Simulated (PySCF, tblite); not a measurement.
# H₈O₈S₄Si₄, a fragment of a glass network (4-ring): infrared bands, NMR shifts, core binding energies and electronic excitations

Wanted: the infrared bands, NMR shifts, core binding energies and electronic excitations for `O[Si]1(O)S[Si](O)(O)S[Si](O)(O)S[Si](O)(O)S1`. It is drawn as: Si Si Si Si, OH ends, S bridges.

Programs: tblite 0.8.0 and PySCF 2.14.0. All values are calculated, for the isolated system unless a continuum is named. Atoms count from 0, parts from 1.

## 1. Starting point

24 atoms, charge 0, multiplicity 1; geometry: distance geometry start.

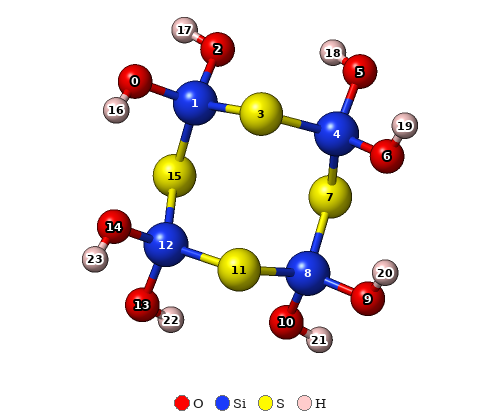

The starting geometry (oxygen red, silicon blue, sulfur yellow, hydrogen pink), atoms numbered.

## 2. Geometry optimisation with GFN2-xTB

Job settings and geometry (Å):

```
{"job": {"kind": "relax", "xc": "GFN2-xTB", "basis": "xTB"}, "charge": 0, "multiplicity": 1}
O      3.265172     1.596142    -0.011589
Si     2.145650     0.571525    -0.578747
O      2.755845    -0.162789    -1.939332
S      1.830313    -0.930501     0.854188
Si     0.507590    -2.236069    -0.121710
O      1.395478    -3.105357    -1.188295
O     -0.034668    -3.273595     1.017419
S     -1.155011    -1.449775    -1.127094
Si    -2.216588    -0.546093     0.428297
O     -2.991111    -1.721482     1.259418
O     -3.359092     0.406994    -0.275302
S     -1.181701     0.695474     1.816640
Si    -0.434877     2.208815     0.581046
O     -1.698372     3.252822     0.248874
O      0.645851     3.038659     1.493370
S      0.482452     1.699934    -1.235155
H      2.996448     2.134725     0.746399
H      3.276699     0.450148    -2.480274
H      1.808912    -2.592488    -1.896869
H      0.598350    -3.942580     1.291989
H     -2.404886    -2.366125     1.709139
H     -4.113848    -0.103316    -0.629614
H     -2.401577     2.833437    -0.250336
H      0.258448     3.628278     2.142536
```

Method: GFN2-xTB geometry optimisation, gas phase.

Command:

```
$ OMP_NUM_THREADS=1 python cluster_run.py task.json out
```

One launch serves the whole session: the jobs run in the order shown.

Standard output:

```text
step      E/eV     max force
  0   -1553.78742    2.324
  1   -1554.04291    0.633
  2   -1554.07954    0.271
  3   -1554.09213    0.234
  4   -1554.11469    0.231
  5   -1554.12351    0.242
  6   -1554.13919    0.292
  7   -1554.15132    0.245
  8   -1554.16038    0.176
  9   -1554.16464    0.137
 10   -1554.16785    0.125
 11   -1554.17095    0.113
 12   -1554.17386    0.169
 13   -1554.17685    0.177
 14   -1554.17948    0.155
 15   -1554.18138    0.118
 16   -1554.18282    0.086
 17   -1554.18412    0.098
 18   -1554.18550    0.092
 19   -1554.18679    0.093
 20   -1554.18768    0.064
 21   -1554.18833    0.061
 22   -1554.18911    0.065
 23   -1554.19023    0.111
 24   -1554.19155    0.123
 25   -1554.19261    0.079
 26   -1554.19322    0.058
 27   -1554.19368    0.052
 28   -1554.19431    0.078
 29   -1554.19513    0.095
 30   -1554.19590    0.069
 31   -1554.19651    0.053
 32   -1554.19703    0.048
 33   -1554.19766    0.077
 34   -1554.19851    0.096
 35   -1554.19960    0.122
 36   -1554.20064    0.104
 37   -1554.20137    0.056
 38   -1554.20176    0.043
 39   -1554.20195    0.024
 40   -1554.20206    0.025
 41   -1554.20220    0.034
 42   -1554.20236    0.036
 43   -1554.20250    0.025
 44   -1554.20260    0.027
 45   -1554.20267    0.023
 46   -1554.20276    0.030
 47   -1554.20285    0.029
 48   -1554.20292    0.018
 49   -1554.20296    0.016
 50   -1554.20298    0.013
 51   -1554.20302    0.017
 52   -1554.20305    0.015
 53   -1554.20310    0.020
 54   -1554.20315    0.018
 55   -1554.20320    0.014
 56   -1554.20323    0.011
 57   -1554.20325    0.012
 58   -1554.20328    0.017
 59   -1554.20331    0.019
 60   -1554.20334    0.014
 61   -1554.20336    0.008
 62   -1554.20337    0.004
```

Hardware: 1 thread of Arm Neoverse V1, shared host.

Relaxation path:

| step | energy from step 0 (eV) | largest force (eV/Å) |
| --- | --- | --- |
| 0 | 0.0000 | 2.3241 |
| 2 | -0.2921 | 0.2712 |
| 4 | -0.3273 | 0.2318 |
| 6 | -0.3518 | 0.2914 |
| 8 | -0.3730 | 0.1767 |
| 10 | -0.3804 | 0.1249 |
| 12 | -0.3864 | 0.1692 |
| 14 | -0.3921 | 0.1552 |
| 16 | -0.3954 | 0.0858 |
| 18 | -0.3981 | 0.0927 |
| 20 | -0.4003 | 0.0634 |
| 22 | -0.4017 | 0.0656 |
| 24 | -0.4041 | 0.1233 |
| 26 | -0.4058 | 0.0580 |
| 28 | -0.4069 | 0.0777 |
| 30 | -0.4085 | 0.0693 |
| 32 | -0.4096 | 0.0481 |
| 34 | -0.4111 | 0.0966 |
| 36 | -0.4132 | 0.1038 |
| 38 | -0.4143 | 0.0429 |
| 40 | -0.4146 | 0.0251 |
| 42 | -0.4149 | 0.0365 |
| 44 | -0.4152 | 0.0268 |
| 46 | -0.4153 | 0.0297 |
| 48 | -0.4155 | 0.0185 |
| 50 | -0.4156 | 0.0132 |
| 52 | -0.4156 | 0.0149 |
| 54 | -0.4157 | 0.0180 |
| 56 | -0.4158 | 0.0112 |
| 58 | -0.4159 | 0.0173 |
| 60 | -0.4159 | 0.0142 |
| 62 | -0.4159 | 0.0045 |

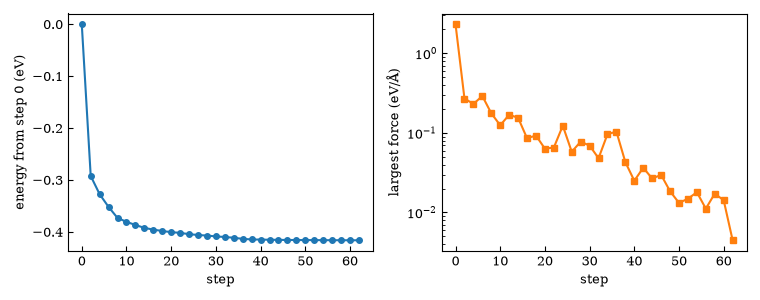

Energy and force, step by step.

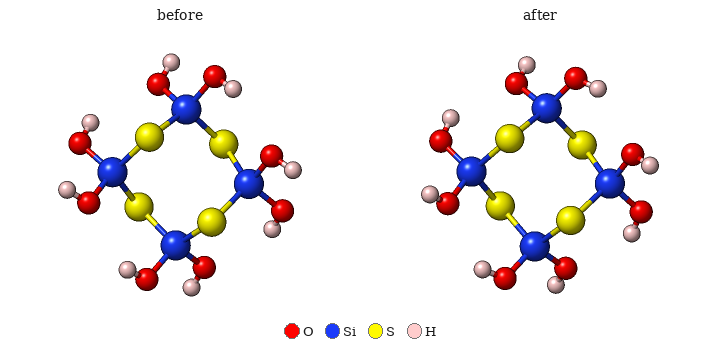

The geometry before (left) and after (right).

Close pairs (by a distance rule), those that changed most:

| bond | before (Å) | after (Å) | change (Å) |
| --- | --- | --- | --- |
| S7–Si8 | 2.089 | 2.162 | +0.073 |
| S11–Si12 | 2.092 | 2.162 | +0.071 |
| S3–Si4 | 2.099 | 2.162 | +0.063 |
| Si12–O13 | 1.672 | 1.613 | -0.059 |
| Si1–S15 | 2.114 | 2.162 | +0.048 |
| Si1–O2 | 1.662 | 1.619 | -0.043 |
| Si4–S7 | 2.096 | 2.127 | +0.031 |
| Si12–S15 | 2.097 | 2.127 | +0.030 |

## 3. Harmonic vibrations: GFN2-xTB

Job settings and geometry (Å):

```
{"job": {"kind": "ir", "xc": "GFN2-xTB", "basis": "xTB"}, "charge": 0, "multiplicity": 1}
O      3.239198     1.647174    -0.018801
Si     2.184732     0.578356    -0.609587
O      2.831834    -0.216768    -1.862593
S      1.796923    -0.921344     0.848168
Si     0.521823    -2.266969    -0.264390
O      1.426543    -3.063589    -1.336869
O     -0.123485    -3.297541     0.804539
S     -1.144554    -1.387340    -1.251797
Si    -2.234319    -0.559191     0.421764
O     -2.926820    -1.768526     1.235012
O     -3.363084     0.426518    -0.191035
S     -1.118882     0.655597     1.765139
Si    -0.472733     2.246884     0.451714
O     -1.741136     3.187682     0.120959
O      0.659018     3.087021     1.248439
S      0.464385     1.649831    -1.362372
H      2.948245     2.286972     0.628613
H      3.188195     0.280116    -2.596750
H      1.984019    -2.574698    -1.939679
H      0.450077    -3.889372     1.287967
H     -2.393882    -2.504310     1.531192
H     -4.052696     0.060027    -0.741490
H     -2.543599     2.795446    -0.218703
H      0.420199     3.548025     2.050559
```

Method: GFN2-xTB harmonic vibrations, gas phase.

Standard output:

```text
mode    cm-1     km/mol
  1      20.9      0.00
  2      30.6      0.99
  3      31.5      2.19
  4      31.8      2.08
  5      60.6      0.93
  6      84.9      0.00
  7     103.0      2.13
  8     134.8     28.69
  9     135.0     28.51
 10     156.7      0.00
 11     160.0      0.37
 12     160.8      8.81
 13     161.0      8.86
 14     176.9      0.00
 15     192.2      1.03
 16     192.4      1.05
 17     193.7      0.00
 18     195.5      0.13
 19     227.1      0.09
 20     231.3     93.44
 21     236.1     33.92
 22     236.4     34.01
 23     251.0     20.08
 24     251.1     20.03
 25     253.9      0.01
 26     260.9      7.40
 27     286.0      0.02
 28     293.1     83.89
 29     293.2     84.00
 30     300.1      0.01
 31     352.1      3.04
 32     354.1    139.92
 33     354.3    139.53
 34     364.1    260.44
 35     422.2      0.00
 36     447.6     77.00
 37     447.7     76.99
 38     469.6      5.57
 39     486.5      0.00
 40     565.2    217.13
 41     565.4    217.00
 42     599.7    392.50
 43     820.6    141.93
 44     826.1    441.69
 45     826.2     10.71
 46     826.4    445.29
 47     829.0      8.54
 48     831.6    550.56
 49     831.9    556.86
 50     840.8      0.80
 51     886.5    517.98
 52     886.8    517.94
 53     888.0      0.88
 54     900.2      0.08
 55     952.5      0.01
 56     968.2    249.18
 57     968.2    249.21
 58     981.3    246.51
 59    3628.6    108.56
 60    3628.8    114.25
 61    3630.0    109.16
 62    3632.5      0.83
 63    3634.0     10.12
 64    3634.5      3.15
 65    3634.7      8.98
 66    3634.7     11.54
```

Hardware: 1 thread of Arm Neoverse V1, shared host.

The strongest bands and the atoms that carry them:

| cm⁻¹ | km/mol | atoms |
| --- | --- | --- |
| 826 | 441.7 | H22 39 %, H18 39 % |
| 826 | 445.3 | H16 40 %, H20 38 % |
| 832 | 550.6 | H23 33 %, H19 26 %, O14 11 % |
| 832 | 556.9 | H21 33 %, H17 26 %, O10 11 % |
| 886 | 518.0 | Si4 15 %, Si12 14 %, H19 13 %, H23 13 % |
| 887 | 517.9 | Si8 15 %, H21 14 %, Si1 14 %, H17 13 % |

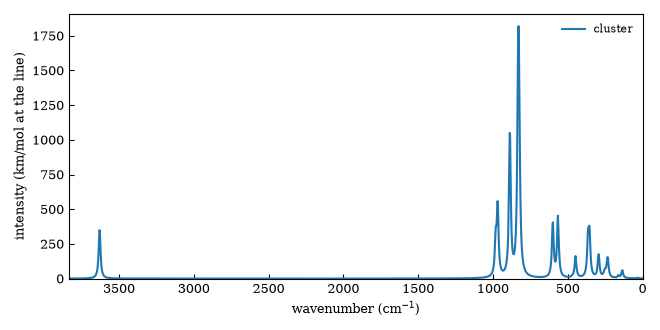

Infrared spectrum, unscaled, lines 14 cm⁻¹ wide.

## 4. Shielding tensors: PBE0/pcSseg-1

Same as in step 3 but for these lines:

```diff
@@ -1,2 +1,2 @@
-{"job": {"kind": "ir", "xc": "GFN2-xTB", "basis": "xTB"}, "charge": 0, "multiplicity": 1}
+{"job": {"kind": "nmr", "xc": "PBE0", "basis": "pcSseg-1"}, "charge": 0, "multiplicity": 1}
 O      3.239198     1.647174    -0.018801
```

Method: GIAO PBE0/pcSseg-1 NMR shielding, non-relativistic, gas phase.

Standard output:

```text
coarse grid: 26640 points
cycle   1  E = -3355.3926678229  dE =  3.128e+00  |g| = 1.861e+00  |ddm| = 5.175e+00
cycle   2  E = -3354.5940961800  dE =  7.986e-01  |g| = 2.803e+00  |ddm| = 3.340e+00
cycle   3  E = -3355.9850406934  dE = -1.391e+00  |g| = 2.232e-01  |ddm| = 2.344e+00
cycle   4  E = -3355.9971955637  dE = -1.215e-02  |g| = 7.287e-02  |ddm| = 3.370e-01
cycle   5  E = -3355.9981180255  dE = -9.225e-04  |g| = 2.568e-02  |ddm| = 7.690e-02
cycle   6  E = -3355.9982274445  dE = -1.094e-04  |g| = 7.762e-03  |ddm| = 2.298e-02
cycle   7  E = -3355.9982371509  dE = -9.706e-06  |g| = 1.039e-03  |ddm| = 6.010e-03
final grid: 227328 points
cycle   8  E = -3356.1745472222  dE = -6.329e-05  |g| = 1.367e-02  |ddm| = 3.723e-02
cycle   9  E = -3356.1745221848  dE =  2.504e-05  |g| = 1.827e-02  |ddm| = 2.267e-02
cycle  10  E = -3356.1745772857  dE = -5.510e-05  |g| = 1.713e-03  |ddm| = 1.290e-02
cycle  11  E = -3356.1745779011  dE = -6.155e-07  |g| = 2.116e-04  |ddm| = 1.959e-03
cycle  12  E = -3356.1745779089  dE = -7.734e-09  |g| = 1.233e-04  |ddm| = 3.568e-04
cycle  13  E = -3356.1745779120  dE = -3.130e-09  |g| = 2.607e-05  |ddm| = 1.158e-04
cycle  14  E = -3356.1745779121  dE = -1.164e-10  |g| = 7.922e-06  |ddm| = 3.025e-05
converged SCF energy = -3356.1745779121

GIAO shielding tensors (ppm)
atom      isotropic    diamagn.    paramagn.     s11        s22        s33       span
  0 O      239.362     388.945    -149.584    209.128    231.463    277.494     68.365
  1 Si     364.868     882.454    -517.586    348.470    362.130    384.004     35.535
  2 O      260.660     390.101    -129.441    236.913    250.617    294.450     57.537
  3 S      609.231    1066.820    -457.590    556.509    588.623    682.560    126.051
  4 Si     364.927     882.439    -517.513    348.476    362.274    384.030     35.553
  5 O      239.344     388.928    -149.585    209.048    231.477    277.505     68.457
  6 O      260.638     390.102    -129.464    236.882    250.586    294.447     57.565
  7 S      609.277    1066.812    -457.535    556.539    588.553    682.740    126.201
  8 Si     364.886     882.444    -517.558    348.521    362.186    383.952     35.431
  9 O      239.435     388.916    -149.481    209.191    231.562    277.552     68.361
 10 O      260.595     390.110    -129.515    236.809    250.571    294.405     57.597
 11 S      609.235    1066.818    -457.583    556.448    588.586    682.670    126.222
 12 Si     364.903     882.448    -517.544    348.509    362.169    384.032     35.523
 13 O      239.369     388.929    -149.560    209.129    231.472    277.506     68.377
 14 O      260.633     390.129    -129.496    236.869    250.583    294.447     57.578
 15 S      609.232    1066.819    -457.588    556.529    588.645    682.520    125.990
 16 H       28.316      32.995      -4.679     18.686     26.755     39.508     20.822
 17 H       29.182      30.690      -1.508     20.741     22.651     44.153     23.412
 18 H       28.315      32.990      -4.674     18.700     26.742     39.504     20.805
 19 H       29.177      30.688      -1.511     20.739     22.643     44.150     23.411
 20 H       28.324      32.985      -4.661     18.720     26.737     39.516     20.796
 21 H       29.184      30.688      -1.504     20.745     22.656     44.152     23.407
 22 H       28.316      32.987      -4.671     18.699     26.742     39.506     20.807
 23 H       29.178      30.696      -1.518     20.740     22.646     44.147     23.408
```

It took 3.5 min on 1 thread of Arm Neoverse V1, shared host; peak memory 2.7 GiB.

The references, computed at this level on geometries of the same kind, shield at (ppm): ¹H TMS 31.72, ²⁹Si TMS 349.2, ¹⁷O H2O 336.1, ³³S CS2 504. Their shielding less the atom's gives the shift. The references are single molecules in the gas phase, so shifts against H2O, NH3, PH3, H3PO4 or CFCl3 are not on the usual liquid scales and can be off by tens of ppm. Atoms listed in one row are averaged.

| atoms | environment | σ (ppm) | δ (ppm) |
| --- | --- | --- | --- |
| H16, H18, H20, H22 | hydrogen on an oxygen bonded to Si | 28.32 | 3.40 |
| H17, H19, H21, H23 | hydrogen on an oxygen bonded to Si | 29.18 | 2.54 |
| O0, O5, O9, O13 | oxygen bonded to Si, H | 239.4 | 96.7 |
| O2, O6, O10, O14 | oxygen bonded to Si, H | 260.6 | 75.4 |
| Si1, Si4, Si8, Si12 | silicon bonded to 2 O, 2 S, in a 8-membered ring | 364.9 | -15.7 |
| S3, S7, S11, S15 | sulfur bonded to 2 Si, in a 8-membered ring | 609 | -106 |

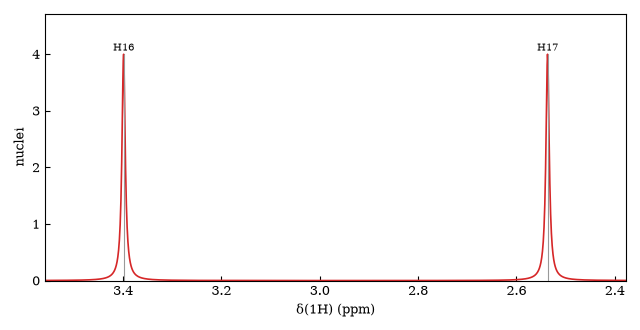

¹H lines at the computed shifts, without couplings. Lines are broadened to a width of 0.01 ppm (Lorentzian).

Charges from the same density, by scheme (e):

| atoms | Mulliken | IAO | Hirshfeld | ESP fit |
| --- | --- | --- | --- | --- |
| O0, O5, O9, O13 | -0.52 | -0.79 | -0.30 | -0.66 |
| Si1, Si4, Si8, Si12 | 1.05 | 1.27 | 0.41 | 0.86 |
| O2, O6, O10, O14 | -0.55 | -0.79 | -0.29 | -0.73 |
| S3, S7, S11, S15 | -0.51 | -0.46 | -0.18 | -0.41 |

IAO charges:

O0 -0.79; Si1 1.27; O2 -0.79; S3 -0.46; Si4 1.27; O5 -0.79; O6 -0.79; S7 -0.46; Si8 1.27; O9 -0.79; O10 -0.79; S11 -0.46; Si12 1.27; O13 -0.79; O14 -0.79; S15 -0.46; H16 0.38; H17 0.38; H18 0.38; H19 0.38; H20 0.38; H21 0.38; H22 0.38; H23 0.38

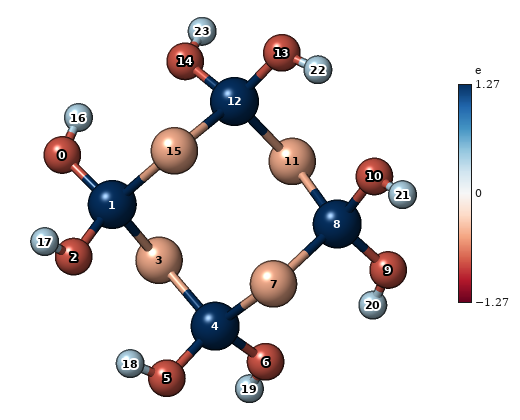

IAO charges, as colours on the atoms.

Mayer bond orders: O0–Si1 1.09, Si1–O2 1.02, Si1–S3 0.96, S3–Si4 0.93, Si4–O5 1.09, Si4–O6 1.02, Si4–S7 0.96, S7–Si8 0.93, Si8–O9 1.09, Si8–O10 1.02, Si8–S11 0.96, S11–Si12 0.93, Si12–O13 1.09, Si12–O14 1.02, Si12–S15 0.96, S15–Si1 0.93.

Ring of atoms Si1, S3, Si4, S7, Si8, S11, Si12, S15: NICS(0) -3.8, NICS(1) -4.2, NICS(1)zz 7.5 ppm (means of both faces).

## 5. Core-electron binding energies: SCAN, X2C

Same as in step 4 but for these lines:

```diff
@@ -1,2 +1,2 @@
-{"job": {"kind": "nmr", "xc": "PBE0", "basis": "pcSseg-1"}, "charge": 0, "multiplicity": 1}
+{"job": {"kind": "xps", "holes": 3}, "charge": 0, "multiplicity": 1}
 O      3.239198     1.647174    -0.018801
```

Method: delta-SCF UKS SCAN, pcX-2 on the ionised atom, pcseg-1 elsewhere, spin-free X2C.

Standard output:

```text
ground state, core basis on atom 7 (S), 338 functions
  cycle   1  E = -3363.66826280  |g| = 1.80e+00
  cycle   2  E = -3362.31110890  |g| = 3.21e+00
  cycle   3  E = -3364.24817071  |g| = 3.55e-01
  cycle   4  E = -3364.28178038  |g| = 1.01e-01
  cycle   5  E = -3364.28379576  |g| = 4.44e-02
  cycle   6  E = -3364.28418378  |g| = 1.18e-02
  cycle   7  E = -3364.28420090  |g| = 2.91e-03
  cycle   8  E = -3364.28420383  |g| = 1.10e-03
  cycle   9  E = -3364.28420542  |g| = 2.95e-04
  E(ground) = -3364.48747433 Eh
hole in S 2p of atom 7
  cycle   1  E = -3357.60873154  |g| = 1.53e+00
  cycle   2  E = -3356.00595546  |g| = 1.95e+00
  cycle   3  E = -3357.67250525  |g| = 7.55e-01
  cycle   4  E = -3358.04774076  |g| = 2.10e-01
  cycle   5  E = -3358.06185072  |g| = 1.39e-01
  cycle   6  E = -3358.07257788  |g| = 4.25e-02
  cycle   7  E = -3358.07341951  |g| = 1.57e-02
  cycle   8  E = -3358.07349768  |g| = 6.53e-03
  cycle   9  E = -3358.07351716  |g| = 1.77e-03
  cycle  10  E = -3358.07352051  |g| = 9.53e-04
  cycle  11  E = -3358.07352136  |g| = 3.31e-04
  E(ion) = -3358.28425012 Eh   <S^2> = 0.7534   hole on atom = 1.001   binding energy = 168.798 eV
  2p3/2 = 168.503 eV   2p1/2 = 169.738 eV
ground state, core basis on atom 8 (Si), 338 functions
  cycle   1  E = -3364.25317642  |g| = 2.93e-01
  cycle   2  E = -3364.25258409  |g| = 8.08e-02
  cycle   3  E = -3364.25153302  |g| = 9.36e-02
  cycle   4  E = -3364.25391622  |g| = 1.56e-02
  cycle   5  E = -3364.25397836  |g| = 4.02e-03
  cycle   6  E = -3364.25398083  |g| = 4.49e-04
  E(ground) = -3364.42942617 Eh
hole in Si 2p of atom 8
  cycle   1  E = -3359.91757294  |g| = 1.26e+00
  cycle   2  E = -3358.54053426  |g| = 1.94e+00
  cycle   3  E = -3360.05558799  |g| = 5.64e-01
  cycle   4  E = -3360.23598559  |g| = 2.01e-01
  cycle   5  E = -3360.25201464  |g| = 1.13e-01
  cycle   6  E = -3360.25759192  |g| = 2.34e-02
  cycle   7  E = -3360.25784683  |g| = 7.84e-03
  cycle   8  E = -3360.25786892  |g| = 4.32e-03
  cycle   9  E = -3360.25787807  |g| = 1.09e-03
  cycle  10  E = -3360.25787653  |g| = 5.23e-04
  cycle  11  E = -3360.25787850  |g| = 1.86e-04
  E(ion) = -3360.44468077 Eh   <S^2> = 0.7520   hole on atom = 1.003   binding energy = 108.430 eV
  2p3/2 = 108.232 eV   2p1/2 = 108.856 eV
ground state, core basis on atom 9 (O), 327 functions
  cycle   1  E = -3364.17065371  |g| = 1.02e-01
  cycle   2  E = -3364.16973056  |g| = 8.46e-02
  cycle   3  E = -3364.17049405  |g| = 5.69e-02
  cycle   4  E = -3364.17107789  |g| = 5.03e-03
  cycle   5  E = -3364.17108215  |g| = 1.26e-03
  cycle   6  E = -3364.17107840  |g| = 2.45e-04
  E(ground) = -3364.38531332 Eh
hole in O 1s of atom 9
  cycle   1  E = -3343.55194004  |g| = 2.22e+00
  cycle   2  E = -3340.98731843  |g| = 2.68e+00
  cycle   3  E = -3343.75476147  |g| = 9.66e-01
  cycle   4  E = -3344.24570615  |g| = 4.82e-01
  cycle   5  E = -3344.35586847  |g| = 1.90e-01
  cycle   6  E = -3344.37075999  |g| = 8.63e-02
  cycle   7  E = -3344.37494844  |g| = 1.90e-02
  cycle   8  E = -3344.37513401  |g| = 8.49e-03
  cycle   9  E = -3344.37516511  |g| = 2.80e-03
  cycle  10  E = -3344.37517269  |g| = 1.02e-03
  cycle  11  E = -3344.37517588  |g| = 3.79e-04
  E(ion) = -3344.59111375 Eh   <S^2> = 0.7613   hole on atom = 1.000   binding energy = 538.628 eV
```

It took 1.9 min on 1 thread of Arm Neoverse V1, shared host; peak memory 1.4 GiB.

Binding energies by hole, beside the orbital energy of the ground state; the difference holds orbital relaxation and, for a density functional, its self-interaction error:

| hole | stands for | environment | ΔSCF (eV; 2p as the shell's mean) | −ε (eV) | ⟨S²⟩ |
| --- | --- | --- | --- | --- | --- |
| S2p on S7 | S3, S7, S11, S15 | sulfur bonded to 2 Si, in a 8-membered ring | 168.91 | 157.9 | 0.753 |
| Si2p on Si8 | Si1, Si4, Si8, Si12 | silicon bonded to 2 O, 2 S, in a 8-membered ring | 108.44 | 98.1 | 0.752 |
| O1s on O9 | O0, O5, O9, O13 | oxygen bonded to Si, H | 538.63 | 517.1 | 0.761 |

Each hole run stands for the others of its class of like atoms.

With the spin-orbit splitting: S7 2p3/2 168.50, 2p1/2 169.74 eV; Si8 2p3/2 108.23, 2p1/2 108.86 eV. The table gives each 2p level as the mean over the whole 2p shell (two parts 2p3/2, one part 2p1/2), which differs a little from the single hole in the log.

(Part 1 of 2 ends here.)
